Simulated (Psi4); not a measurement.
**Single-point calculation, with input and output: BBr2F**

System: BBr2F, multiplicity 3.
Method: wB97X-V/cc-pVDZ, UKS (Psi4 1.11).

The geometry is that of the parent species in another charge or spin state. The geometry comes from this level: PBE0-D4/def2-TZVP.

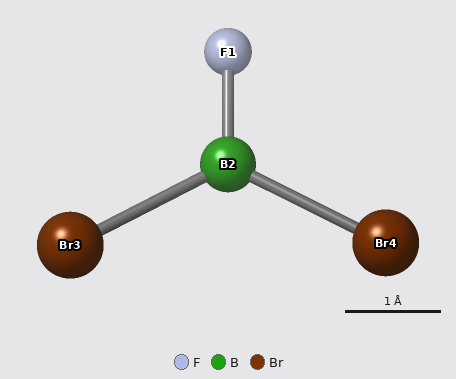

**Figure 1.** The input geometry (ball-and-stick view, seen at a tilt; atoms are numbered from 1 in the order of the input). Bond lengths as drawn: B–Br 1.90 Å and B–F 1.31 Å.

## Key numbers

| quantity | value |
| --- | --- |
| outcome | converged |
| total energy | −5272.342566 hartree |
| basis functions | 82 |
| ⟨S²⟩ | 2.010 |
| dipole moment | 1.83 D |
| hardware | 1 thread of AMD EPYC (Zen 3), 128 GiB of memory available, shared host |
| wall time | 2.9 min |
| peak memory | 0.96 GiB |

## The input (calc.in)
```
memory 2200 MB

molecule mol {
  0 3
  F
  B 1 R2
  Br 2 R3 1 A3
  Br 2 R4 1 A4 3 D4

  R2 = 1.307499
  R3 = 1.900866
  A3 = 119.13251
  R4 = 1.900886
  A4 = 119.13227
  D4 = 179.97485
  units angstrom
  symmetry c1
}

set {
  reference            uks
  puream               true
  e_convergence        1e-09
  d_convergence        1e-08
  scf_type             pk
  dft_radial_points    99
  dft_spherical_points 590
  maxiter              100
}

E = energy("wb97x-v/cc-pVDZ")
```

Command:
```bash
psi4 calc.in calc.out -n 1
```

## Output
```
Psi4 1.11 release

   => Loading Basis Set <=

    Name: CC-PVDZ
    Role: ORBITAL
    Keyword: BASIS

         ---------------------------------------------------------
                                   SCF
                              UKS Reference
                        1 Threads,   2098 MiB Core
         ---------------------------------------------------------

  ==> Geometry <==

    Molecular point group: c1
    Full point group: C1

    Geometry (in Angstrom), charge = 0, multiplicity = 3:

       Center              X                  Y                   Z               Mass
    ------------   -----------------  -----------------  -----------------  -----------------
         F           -0.000306205600    -0.000008900917    -1.952830988578    18.998403162730
         B           -0.000306205600    -0.000008900917    -0.645331988578    11.009305360000
         BR          -0.000306205600    -1.660408000354     0.280068670890    78.918337600000
         BR           0.000422636441     1.660411384816     0.280071452367    78.918337600000

  Running in c1 symmetry.

  Rotational constants: A =      0.18853  B =      0.03874  C =      0.03214 [cm^-1]
  Rotational constants: A =   5651.94735  B =   1161.39174  C =    963.42262 [MHz]
  Nuclear repulsion =  430.662989381578996

  Charge       = 0
  Multiplicity = 3
  Electrons    = 84
  Nalpha       = 43
  Nbeta        = 41

  ==> Algorithm <==

  SCF Algorithm Type is PK.
  DIIS enabled.
  MOM disabled.
  Fractional occupation disabled.
  Guess Type is SAD.
  Energy threshold   = 1.00e-09
  Density threshold  = 1.00e-08
  Integral threshold = 1.00e-12

  ==> Primary Basis <==

  Basis Set: CC-PVDZ
    Blend: CC-PVDZ
    Number of shells: 34
    Number of basis functions: 82
    Number of Cartesian functions: 88
    Spherical Harmonics?: true
    Max angular momentum: 2

  ==> DFT Potential <==

   => LibXC <=

    Version 7.1.2

   => Composite Functional: WB97X-V <=

    wB97X-V Hyb-GGA Exchange-Correlation Functional

    Deriv               =              1
    GGA                 =           TRUE
    Meta                =          FALSE

    Exchange Hybrid     =           TRUE
    MP2 Hybrid          =          FALSE

   => Exchange-Correlation Functionals <=

    1.0000   wB97X-V range-separated functional

   => Exact (HF) Exchange <=

    0.8330            HF,LR [omega = 0.3000]
    0.1670               HF

   => LibXC Density Thresholds  <==

    XC_HYB_GGA_XC_WB97X_V:  1.00E-14

   => VV10 Non-Local Parameters <=

    VV10 B              =     6.0000E+00
    VV10 C              =     1.0000E-02

   => Molecular Quadrature <=

    Radial Scheme          =       TREUTLER
    Pruning Scheme         =           NONE
    Nuclear Scheme         =       TREUTLER

    Blocking Scheme        =         OCTREE
    BS radius alpha        =              1
    Pruning alpha          =              1
    Radial Points          =             99
    Spherical Points       =            590
    Total Points           =         216299
    Total Blocks           =           1651
    Max Points             =            256
    Max Functions          =             82
    Weights Tolerance      =       1.00E-15

  ==> Integral Setup <==

  Using in-core PK algorithm.
   Calculation information:
      Number of atoms:                   4
      Number of AO shells:              34
      Number of primitives:            224
      Number of atomic orbitals:        88
      Number of basis functions:        82

      Integral cutoff                 1.00e-12
      Number of threads:                 1

  Performing in-core PK
  Using 17375718 doubles for integral storage.
  We computed 168177 shell quartets total.
  Whereas there are 177310 unique shell quartets.

  Computing range-separated integrals for PK
  We computed 168177 wK shell quartets total.
  Whereas there are 177310 wK unique shell quartets.

  ==> DiskJK: Disk-Based J/K Matrices <==

    J tasked:                  Yes
    K tasked:                  Yes
    wK tasked:                 Yes
    Omega:               3.000E-01
    Memory [MiB]:             1140
    Schwarz Cutoff:          1E-12

  Cached 100.0% of DFT collocation blocks in 0.423 [GiB].

  Minimum eigenvalue in the overlap matrix is 9.7405263537E-03.
  Reciprocal condition number of the overlap matrix is 2.8432026524E-03.
    Using symmetric orthogonalization.

  ==> Pre-Iterations <==

  SCF Guess: Superposition of Atomic Densities via on-the-fly atomic UHF (no occupation information).

   -------------------------
    Irrep   Nso     Nmo
   -------------------------
     A         82      82
   -------------------------
    Total      82      82
   -------------------------

  ==> Iterations <==

                        Total Energy        Delta E     RMS |[F,P]|

   @UKS iter SAD: -5269.52455563017702   -5.26952e+03   0.00000e+00
   @UKS iter   1: -5272.18061823209700   -2.65606e+00   8.95358e-03 ADIIS/DIIS
   @UKS iter   2: -5272.29612855288360   -1.15510e-01   4.86454e-03 ADIIS/DIIS
   @UKS iter   3: -5272.33744407585073   -4.13155e-02   1.53141e-03 ADIIS/DIIS
   @UKS iter   4: -5272.34241873110750   -4.97466e-03   1.43550e-04 ADIIS/DIIS
   @UKS iter   5: -5272.34254441403482   -1.25683e-04   4.20535e-05 DIIS
   @UKS iter   6: -5272.34255864616262   -1.42321e-05   1.75682e-05 DIIS
   @UKS iter   7: -5272.34256244434528   -3.79818e-06   6.97833e-06 DIIS
   @UKS iter   8: -5272.34256400420418   -1.55986e-06   3.78382e-06 DIIS
   @UKS iter   9: -5272.34256477320832   -7.69004e-07   2.66785e-06 DIIS
   @UKS iter  10: -5272.34256534208635   -5.68878e-07   1.51225e-06 DIIS
   @UKS iter  11: -5272.34256556767104   -2.25585e-07   3.49484e-07 DIIS
   @UKS iter  12: -5272.34256557408753   -6.41649e-09   8.04784e-08 DIIS
   @UKS iter  13: -5272.34256557421031   -1.22782e-10   2.72322e-08 DIIS
   @UKS iter  14: -5272.34256557422486   -1.45519e-11   8.47430e-09 DIIS
  Energy and wave function converged.

  ==> Post-Iterations <==

   Electrons on quadrature grid:
      Nalpha   =   43.0000002828 ; deviation = 2.828e-07
      Nbeta    =   41.0000003298 ; deviation = 3.298e-07
      Ntotal   =   84.0000006126 ; deviation = 6.126e-07

   @Spin Contamination Metric:   9.806662653E-03
   @S^2 Expected:                2.000000000E+00
   @S^2 Observed:                2.009806663E+00
   @S   Expected:                1.000000000E+00
   @S   Observed:                1.000000000E+00

    Orbital Energies [Eh]
    ---------------------

    Alpha Occupied:

       1A   -482.737947     2A   -482.737943     3A    -62.615546
       4A    -62.615543     5A    -56.422861     6A    -56.422857
       7A    -56.420044     8A    -56.420040     9A    -56.418421
      10A    -56.418417    11A    -24.750644    12A     -8.870646
      13A     -8.870615    14A     -6.904906    15A     -6.699996
      16A     -6.699989    17A     -6.692890    18A     -6.692887
      19A     -6.685896    20A     -6.685893    21A     -2.818160
      22A     -2.818151    23A     -2.817570    24A     -2.817563
      25A     -2.811880    26A     -2.811874    27A     -2.806850
      28A     -2.806840    29A     -2.806059    30A     -2.806055
      31A     -1.322678    32A     -0.977514    33A     -0.952721
      34A     -0.654724    35A     -0.580059    36A     -0.579311
      37A     -0.562400    38A     -0.475397    39A     -0.467052
      40A     -0.466667    41A     -0.449546    42A     -0.442642
      43A     -0.180615

    Alpha Virtual:

      44A      0.108200    45A      0.228049    46A      0.242321
      47A      0.304014    48A      0.338067    49A      0.385946
      50A      0.462451    51A      0.501788    52A      0.512888
      53A      0.538830    54A      0.566945    55A      0.573623
      56A      0.599506    57A      0.600837    58A      0.602077
      59A      0.619337    60A      0.645597    61A      0.652772
      62A      0.737319    63A      0.741929    64A      0.760709
      65A      0.805951    66A      0.844290    67A      0.989665
      68A      1.044295    69A      1.107173    70A      1.158792
      71A      1.270990    72A      1.292613    73A      1.329276
      74A      1.428915    75A      1.562822    76A      1.598216
      77A      2.382126    78A      3.703470    79A      3.713815
      80A      3.863632    81A      3.955743    82A      4.192116

    Beta Occupied:

       1A   -482.736538     2A   -482.736534     3A    -62.614650
       4A    -62.614646     5A    -56.420037     6A    -56.420033
       7A    -56.419101     8A    -56.419098     9A    -56.417367
      10A    -56.417363    11A    -24.747015    12A     -8.868522
      13A     -8.868500    14A     -6.896569    15A     -6.695320
      16A     -6.695312    17A     -6.691392    18A     -6.691388
      19A     -6.684290    20A     -6.684286    21A     -2.814605
      22A     -2.814544    23A     -2.814516    24A     -2.814478
      25A     -2.808597    26A     -2.808572    27A     -2.805368
      28A     -2.805364    29A     -2.804446    30A     -2.804436
      31A     -1.313955    32A     -0.952300    33A     -0.923840
      34A     -0.637971    35A     -0.569772    36A     -0.552950
      37A     -0.534000    38A     -0.456005    39A     -0.444020
      40A     -0.425111    41A     -0.400141

    Beta Virtual:

      42A     -0.199473    43A      0.108386    44A      0.140614
      45A      0.242499    46A      0.254938    47A      0.311840
      48A      0.345938    49A      0.421818    50A      0.470751
      51A      0.521814    52A      0.528888    53A      0.556263
      54A      0.586891    55A      0.600679    56A      0.612212
      57A      0.614975    58A      0.622729    59A      0.640426
      60A      0.662588    61A      0.671927    62A      0.748775
      63A      0.759572    64A      0.776498    65A      0.822849
      66A      0.858521    67A      1.016276    68A      1.072837
      69A      1.129283    70A      1.168822    71A      1.279777
      72A      1.306146    73A      1.343023    74A      1.439804
      75A      1.566490    76A      1.606201    77A      2.386028
      78A      3.714485    79A      3.724925    80A      3.874386
      81A      3.959111    82A      4.198888

    Final Occupation by Irrep:
              A
    DOCC [    41 ]
    SOCC [     2 ]
    NA   [    43 ]
    NB   [    41 ]

  @UKS Final Energy: -5272.34256557422486

   => Energetics <=

    Nuclear Repulsion Energy =            430.6629893815789956
    One-Electron Energy =               -8192.6757902106237452
    Two-Electron Energy =                2642.6740994607016546
    DFT Exchange-Correlation Energy =    -153.3527146080130024
    Empirical Dispersion Energy =           0.0000000000000000
    VV10 Nonlocal Energy =                  0.3488504021307386
    Total Energy =                      -5272.3425655742257732

  UHF NO Occupations:
  HONO-2 :   41  A 1.9971231
  HONO-1 :   42  A 1.0000000
  HONO-0 :   43  A 1.0000000
  LUNO+0 :   44  A 0.0028769
  LUNO+1 :   45  A 0.0008738
  LUNO+2 :   46  A 0.0004072
  LUNO+3 :   47  A 0.0002437

Computation Completed

Properties will be evaluated at   0.000000,   0.000000,   0.000000 [a0]

Properties computed using the SCF density matrix

 Multipole Moments:

 ------------------------------------------------------------------------------------
     Multipole            Electronic (a.u.)      Nuclear  (a.u.)        Total (a.u.)
 ------------------------------------------------------------------------------------

 L = 1.  Multiply by 2.5417464519 to convert [e a0] to [Debye]
 Dipole X            :          0.0009751           -0.0004002            0.0005748
 Dipole Y            :          0.0000483           -0.0000116            0.0000367
 Dipole Z            :          2.9842489           -2.2624454            0.7218035
 Magnitude           :                                                    0.7218038

 ------------------------------------------------------------------------------------

	total time  =        172 seconds =       2.87 minutes

    Psi4 run time: 0:02:52.08
```
